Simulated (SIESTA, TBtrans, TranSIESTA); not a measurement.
# Transport through 13 atomic layers of AlAs(001), As-terminated, between Fe(100) leads, part 2 of 4

How much does the conductance of 13 atomic layers of AlAs(001), As-terminated, between Fe(100) leads change when one lead's moments are turned? The current runs along the third cell vector; the first and last atoms are layers of the leads.

SIESTA 5.4.2, TranSIESTA 5.4.2 and TBtrans 5.4.2; LDA, numerical atomic orbitals (SZP), PseudoDojo norm-conserving files converted to PSML; Green functions with half-infinite leads (the session's first sound run).

So far. Step 2 (The electrode): SIESTA lists orbital radii in bohr. The longest on the lead's atoms, 6.52 bohr, is 3.45 Å, so two such orbitals overlap up to 6.90 Å; the nearest atoms of layers two apart are 10.11 Å apart. The projectors of the pseudopotentials let the Hamiltonian reach a little farther than the overlap.

### 3. Self-consistent junction, 0 V, case parallel

This step: LDA, numerical atomic orbitals (SZP), PseudoDojo norm-conserving files converted to PSML; open system by non-equilibrium Green functions (TranSIESTA 5.4.2).

Now the junction itself. A periodic cycle gives a start, then the density is found from Green functions with open boundaries, summed on a complex contour that starts below the deepest valence shell.

File DEV.fdf:

```
SystemLabel DEV
NumberOfAtoms 47
NumberOfSpecies 3
%block ChemicalSpeciesLabel
  1 26 Fe
  2 33 As
  3 13 Al
%endblock ChemicalSpeciesLabel
LatticeConstant 1.0 Ang
%block LatticeVectors
  4.002224 0.000000 0.000000
  0.000000 4.002224 0.000000
  0.000000 0.000000 43.307556
%endblock LatticeVectors
AtomicCoordinatesFormat Ang
%block AtomicCoordinatesAndAtomicSpecies
  0.000000 0.000000 0.707500 1
  2.001112 2.001112 0.707500 1
  2.001112 0.000000 2.122500 1
  0.000000 2.001112 2.122500 1
  0.000000 0.000000 3.537500 1
  2.001112 2.001112 3.537500 1
  2.001112 0.000000 4.952500 1
  0.000000 2.001112 4.952500 1
  0.000000 0.000000 6.367500 1
  2.001112 2.001112 6.367500 1
  2.001112 0.000000 7.782500 1
  0.000000 2.001112 7.782500 1
  0.000000 0.000000 9.197500 1
  2.001112 2.001112 9.197500 1
  2.001112 0.000000 10.612500 1
  0.000000 2.001112 10.612500 1
  0.000000 0.000000 12.256778 2
  2.001112 0.000000 13.705028 3
  2.001112 2.001112 15.153278 2
  0.000000 2.001112 16.601528 3
  0.000000 0.000000 18.049778 2
  2.001112 0.000000 19.498028 3
  2.001112 2.001112 20.946278 2
  0.000000 2.001112 22.394528 3
  0.000000 0.000000 23.842778 2
  2.001112 0.000000 25.291028 3
  2.001112 2.001112 26.739278 2
  0.000000 2.001112 28.187528 3
  0.000000 0.000000 29.635778 2
  2.001112 0.000000 31.280056 1
  0.000000 2.001112 31.280056 1
  0.000000 0.000000 32.695056 1
  2.001112 2.001112 32.695056 1
  2.001112 0.000000 34.110056 1
  0.000000 2.001112 34.110056 1
  0.000000 0.000000 35.525056 1
  2.001112 2.001112 35.525056 1
  2.001112 0.000000 36.940056 1
  0.000000 2.001112 36.940056 1
  0.000000 0.000000 38.355056 1
  2.001112 2.001112 38.355056 1
  2.001112 0.000000 39.770056 1
  0.000000 2.001112 39.770056 1
  0.000000 0.000000 41.185056 1
  2.001112 2.001112 41.185056 1
  2.001112 0.000000 42.600056 1
  0.000000 2.001112 42.600056 1
%endblock AtomicCoordinatesAndAtomicSpecies
%block DM.InitSpin
  1 2.50
  2 2.50
  3 2.50
  4 2.50
  5 2.50
  6 2.50
  7 2.50
  8 2.50
  9 2.50
  10 2.50
  11 2.50
  12 2.50
  13 2.50
  14 2.50
  15 2.50
  16 2.50
  30 2.50
  31 2.50
  32 2.50
  33 2.50
  34 2.50
  35 2.50
  36 2.50
  37 2.50
  38 2.50
  39 2.50
  40 2.50
  41 2.50
  42 2.50
  43 2.50
  44 2.50
  45 2.50
  46 2.50
  47 2.50
%endblock DM.InitSpin
XC.Functional LDA
XC.Authors PW92
PAO.BasisSize SZP
PAO.EnergyShift 0.01 Ry
PAO.SplitNorm 0.15
Mesh.Cutoff 300 Ry
ElectronicTemperature 300 K
Spin polarized
MaxSCFIterations 200
SCF.MustConverge true
SCF.DM.Tolerance 0.002
SCF.H.Tolerance 0.03 eV
TS.SCF.DM.Tolerance 0.0001
TS.SCF.H.Tolerance 2.205e-04 Ry
SCF.Mixer.Method Pulay
SCF.Mixer.Weight 0.05
SCF.Mixer.History 10
WriteMullikenPop 1
%block kgrid.MonkhorstPack
  6 0 0 0.0
  0 6 0 0.0
  0 0 2 0.0
%endblock kgrid.MonkhorstPack
%block TS.Elecs
  Left
  Right
%endblock TS.Elecs
%block TS.Elec.Left
  HS ELEC.TSHS
  DM-init bulk
  chemical-potential Left
  semi-inf-direction -A3
  electrode-position 1
  bulk true
  Eta 0.0001 eV
  Out-of-core true
  tbt.Out-of-core false
%endblock TS.Elec.Left
%block TS.Elec.Right
  HS ELEC.TSHS
  DM-init bulk
  chemical-potential Right
  semi-inf-direction +A3
  electrode-position end -1
  bulk true
  Eta 0.0001 eV
  Out-of-core true
  tbt.Out-of-core false
%endblock TS.Elec.Right
%block TS.ChemPots
  Left
  Right
%endblock TS.ChemPots
%block TS.ChemPot.Left
  mu V/2
  contour.eq
    begin
      C-Left
      T-Left
    end
%endblock TS.ChemPot.Left
%block TS.Contour.C-Left
  part circle
  from -110.0 eV + V/2 to -10 kT + V/2
  points 40
  method g-legendre
%endblock TS.Contour.C-Left
%block TS.Contour.T-Left
  part tail
  from prev to inf
  points 10
  method g-fermi
%endblock TS.Contour.T-Left
%block TS.ChemPot.Right
  mu -V/2
  contour.eq
    begin
      C-Right
      T-Right
    end
%endblock TS.ChemPot.Right
%block TS.Contour.C-Right
  part circle
  from -110.0 eV - V/2 to -10 kT - V/2
  points 40
  method g-legendre
%endblock TS.Contour.C-Right
%block TS.Contour.T-Right
  part tail
  from prev to inf
  points 10
  method g-fermi
%endblock TS.Contour.T-Right
TS.Elecs.Neglect.Principal true
TS.Contours.Eq.Pole 2.5 eV
%block TS.Contours.nEq
  neq
%endblock TS.Contours.nEq
%block TS.Contour.nEq.neq
  part line
  from -|V|/2 - 5 kT to |V|/2 + 5 kT
  delta 0.02 eV
  method mid-rule
%endblock TS.Contour.nEq.neq
Diag.ParallelOverK true
SaveElectrostaticPotential true
DM.UseSaveDM true
SolutionMethod transiesta
TS.Voltage 0 eV
TS.SCF.dQ.Converge false
TS.Contours.nEq.Eta 0.005 eV
```

Launch:

```
$ OMP_NUM_THREADS=1 mpirun -n 4 siesta DEV.fdf > parallel.scf0.out
```

The program printed:

```text
[set-up: chosen lines alone; mixer, timer, moment and ruler lines and repeats of a warning are left out throughout]
                           *  WELCOME TO SIESTA  *
reinit: Reading from file DEV.fdf
reinit: System Label: DEV
Semicore shell(s) with  8 electrons included in the valence for Fe
Semicore shell(s) with 10 electrons included in the valence for As
# WARNING: This information might be incomplete!
siesta: System type = bulk
initatomlists: Number of atoms, orbitals, and projectors:     47   594   846
redata: Spin configuration                          = collinear
redata: Mesh Cutoff                                 =   300.0000 Ry
redata: Max. number of SCF Iter                     =      200
Total number of electrons:   667.000000
siesta: k-grid: Number of k-points = 46
Electrode: Left has very few k-points in the semi-infinite direction, at least 20 is recommended.
ts: Voltage                                         =    0.0000 Volts
ts: Electronic temperature                          =  300.000000 K
ts: Solution method                                 =    BTD
ts:           >> Electrodes <<
ts: >> Left
ts:   Semi-infinite direction for electrode         = negative wrt. E3
ts:   Chemical shift                                =    0.000000 eV
ts:   Electronic temperature                        =  300.000000 K
ts:   Bulk H, S in electrode region                 =    T
ts: >> Right
ts:   Semi-infinite direction for electrode         = positive wrt. E3
ts:   Chemical shift                                =    0.000000 eV
ts:   Electronic temperature                        =  300.000000 K
ts:   Bulk H, S in electrode region                 =    T
ts:            >> Residual contour <<
ts:    Number of poles                              =   16
ts:          >> Equilibrium contour <<
 Left principal cell is perfect!
 Right principal cell is perfect!
Attempting to read DM, EDM from TSDE file... Failed...
Attempting to read DM from file... Failed...
transiesta: Initialization run using siesta
InitMesh: MESH = 48 x 48 x 480 = 1105920
InitMesh: Mesh cutoff (required, used) =   300.000   339.514 Ry
[...]
iscf     Eharris(eV)        E_KS(eV)     FreeEng(eV)     dDmax    Ef(eV) dHmax(eV)
   scf:    1  -135841.040822  -136235.879048  -136235.961958  0.911990 -2.473075118.792262
   scf:    2  -111756.347760  -128594.530881  -128594.632306  0.289151 -1.434188**********
   scf:    3  -130851.446242  -135711.316703  -135711.403632  0.307090 -3.184339263.531412
   scf:    4  -136443.255280  -136303.133211  -136303.201050  0.119682 -2.716766 60.941059
   scf:    5  -136354.293182  -136354.436005  -136354.516787  0.091445 -2.725806 26.169626
   scf:    6  -136305.235802  -136341.557619  -136341.639099  0.047776 -2.745022 50.820592
   scf:    7  -136351.244765  -136357.379599  -136357.468363  0.063315 -3.031966 39.629450
   scf:    8  -136355.088661  -136356.616364  -136356.705011  0.019681 -3.120753 45.473389
   scf:    9  -136359.193158  -136359.121692  -136359.210014  0.036502 -3.250764 44.860928
   scf:   10  -136287.910492  -136340.022647  -136340.109940  0.070296 -4.462552 87.230795
   scf:   11  -136393.682451  -136373.533669  -136373.623385  0.051893 -4.509421 37.882065
   scf:   12  -136382.218988  -136378.766374  -136378.854679  0.029208 -4.592808 23.394530
[... 37 further cycles ...]
ts-scf:   14  -169301.536057  -169301.543355  -169301.543355  0.000086 -4.593791  0.018623
ts-q:         D        E1        C1        E2        C2         dQ    Qup-Qdn
ts-q:   282.039   191.067     0.958   191.067     0.938  0.128E-02  0.735E+02
ts-scf:   15  -169301.529659  -169301.536529  -169301.536529  0.000147 -4.593791  0.020687
ts-q:   282.040   191.067     0.958   191.067     0.937  0.164E-02  0.735E+02
ts-scf:   16  -169301.535632  -169301.536014  -169301.536014  0.000123 -4.593791  0.011737
ts-q:   282.040   191.067     0.958   191.067     0.937  0.146E-02  0.735E+02
ts-scf:   17  -169301.526788  -169301.531435  -169301.531435  0.000072 -4.593791  0.008901
ts-q:   282.040   191.067     0.957   191.067     0.937  0.165E-02  0.735E+02
ts-scf:   18  -169301.536711  -169301.534037  -169301.534037  0.000083 -4.593791  0.004853
ts-q:   282.040   191.067     0.957   191.067     0.937  0.170E-02  0.735E+02
ts-scf:   19  -169301.536951  -169301.535484  -169301.535484  0.000088 -4.593791  0.003581
ts-q:   282.041   191.067     0.957   191.067     0.937  0.168E-02  0.735E+02
ts-scf:   20  -169301.541793  -169301.538642  -169301.538642  0.000184 -4.593791  0.003566
ts-q:   282.041   191.067     0.957   191.067     0.937  0.164E-02  0.735E+02
ts-scf:   21  -169301.538504  -169301.538579  -169301.538579  0.000111 -4.593791  0.005472
ts-q:   282.041   191.067     0.957   191.067     0.937  0.168E-02  0.735E+02
ts-scf:   22  -169301.539873  -169301.539219  -169301.539219  0.000019 -4.593791  0.005302
ts-q:   282.041   191.067     0.957   191.067     0.937  0.173E-02  0.735E+02
ts-scf:   23  -169301.540576  -169301.539889  -169301.539889  0.000023 -4.593791  0.004865
ts-q:   282.041   191.067     0.957   191.067     0.937  0.157E-02  0.735E+02
[... cut ...]
[...]
transiesta: Charge distribution, target =    667.00000
Total charge                  [Q]  :    370.26109    296.74071    667.00180
Device                        [D]  :    152.49026    129.55115
Left                          [E1] :   108.18047     82.88613
Left                 / device [C1] :     0.49255      0.46407
Right                         [E2] :   108.18047     82.88613
Right                / device [C2] :     0.45821      0.47895
Other                         [O]  :      0.45914      0.47427
Excess charge                [dQ]  :  1.79868E-03
[...]
siesta: Final energy (eV):
siesta:  Band Struct. =  -23015.361249
siesta:       Kinetic =   68247.583216
siesta:       Hartree =  659475.966282
siesta:         Edftu =       0.000000
siesta:       Eso     =       0.000000
siesta:    Ext. field =       0.000000
siesta:         Exch. =  -19324.526377
siesta:         Corr. =   -1607.969388
siesta:     Bulk bias =       0.000000
siesta:   Exch.-corr. =  -20932.495765
siesta:  Ion-electron =-1390532.011110
siesta:       Ion-ion =  547358.652775
siesta:       Ekinion =       0.000000
siesta: D3 dispersion =       0.000000
siesta:         Total = -136382.304601
ts:         E-dN  =       0.000000
ts:     Band Stru =   -9108.893421
ts:       Kinetic =   30449.115239
ts:      Ion-elec =-1385652.779240
ts:         Total = -169301.540709
siesta:         Fermi =      -4.593791
[...]
WARNING: BASIS_ENTHALPY and BASIS_HARRIS_ENTHALPY files are deprecated. They will be removed in future releases.
[...]
Job completed
Job completed
```

Run time: 27 min. Hardware: 4 MPI ranks of Arm Neoverse V1, shared host; peak memory 1.7 GiB.

Numbers from this step:

```
orbitals                         : 594
excess charge of the open region : 0.0018 e
```

Mulliken moment by element, in μB:

| element | atoms | mean | spread (r.m.s.) | least | largest |
| --- | --- | --- | --- | --- | --- |
| Fe | 34 | 2.17 | 0.14 | 2.09 | 2.61 |
| As | 7 | -0.02 | 0.04 | -0.09 | 0.00 |
| Al | 6 | 0.01 | 0.01 | 0.00 | 0.03 |

The atoms farthest from the mean of their element:

```
atom        x, y, z (Å)  Mulliken moment (μB)
Fe15  2.00, 0.00, 10.61                  2.61
Fe31  0.00, 2.00, 31.28                  2.61
Fe30  2.00, 0.00, 31.28                  2.50
Fe16  0.00, 2.00, 10.61                  2.50
Fe35  0.00, 2.00, 34.11                  2.09
As29  0.00, 0.00, 29.64                 -0.09
As17  0.00, 0.00, 12.26                 -0.09
Fe36  0.00, 0.00, 35.53                  2.10
```

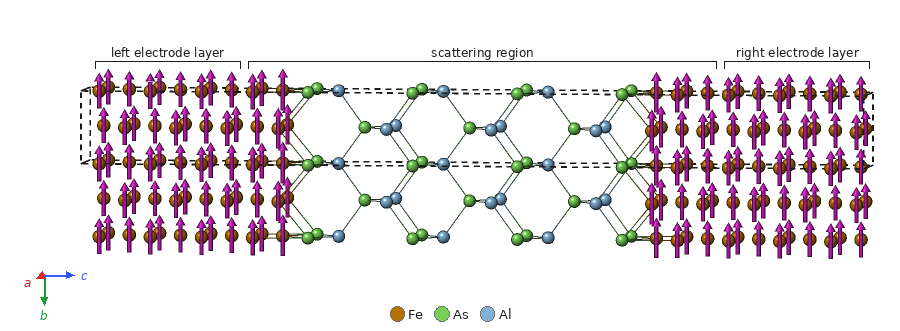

Mulliken moment as arrows, the longest 2.61 μB. Up and down stand for the sign. Arrows give size and sign along the axis of quantisation, drawn up and down the page. 1×2×1 cells are drawn. Some periodic images of atoms are drawn too.

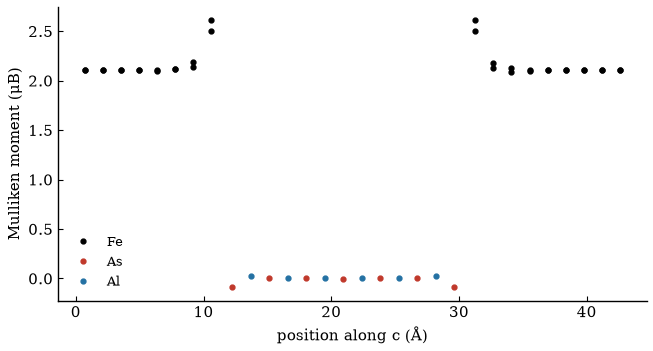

Mulliken moment along the cell.

The open region is not held to a fixed charge; it ends 0.0018 electron over neutrality, which is small. The largest force on an atom between the electrode layers and over 3 Å from them is 1.4 eV/Å, so this geometry lies well off its minimum at this level.

(Part 2 of 4 ends here.)

[Logs are printed without paths, hosts, clocks, repeated set-up lines and the standing remarks that a program may print on its own settings, such as how far it seeks lower states.]

[Hosts, paths, dates, database ids (printed as entryN), source tags and the programs' standing remarks are cut or masked in the printed files.]

[The hand estimate by Mott's formula is printed only where it lies within 25 % of the full integral.]
